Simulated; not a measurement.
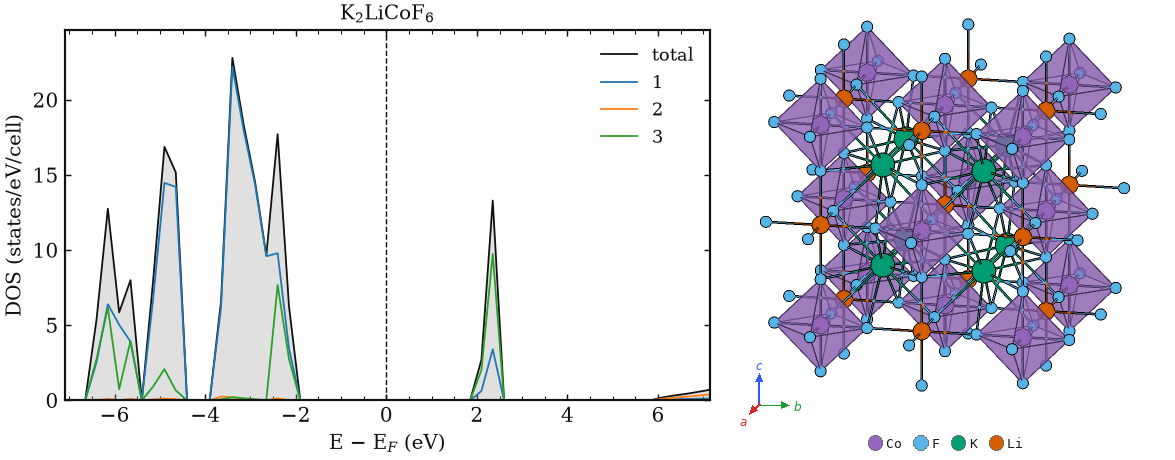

Density of states, beside the structure. Energies are counted from the Fermi level. The partial curves are projected on Löwdin-orthogonalised atomic shells.

Calculation on K₂LiCoF₆, space group Fm-3m (No. 225), 10 atoms in the cell, a structure borrowed from another compound; a = 5.74 Å, b = 5.74 Å, c = 5.74 Å, α = 60.00°, β = 60.00°, γ = 60.00°.

Method: DFT with r2SCAN, PAW plane waves, Ueff = 3.29 eV on Co d, spin-polarised, 5×5×5 k mesh, cold smearing of 0.019 eV.

Question: The numbered curves are projections. Which is which? The candidates: Co, F, K.

Answer: 1 is F; 2 is K; 3 is Co.

Question: Is there a gap at the Fermi level, and how wide?

Answer: There is a gap; over the k points computed it is 4.29 eV.

Gaps of Fe, Co and Ni magnets come out somewhat low on these PAW datasets. The run kept no symmetry, so the electronic state (orbital or magnetic order) can be less symmetric than the lattice. The structure was built from a prototype or by substitution, so it need not be a known phase.

Run time: the run behind this (10 atoms in its input) needed 2 min on 2 threads (processor not recorded). The program was a development build.
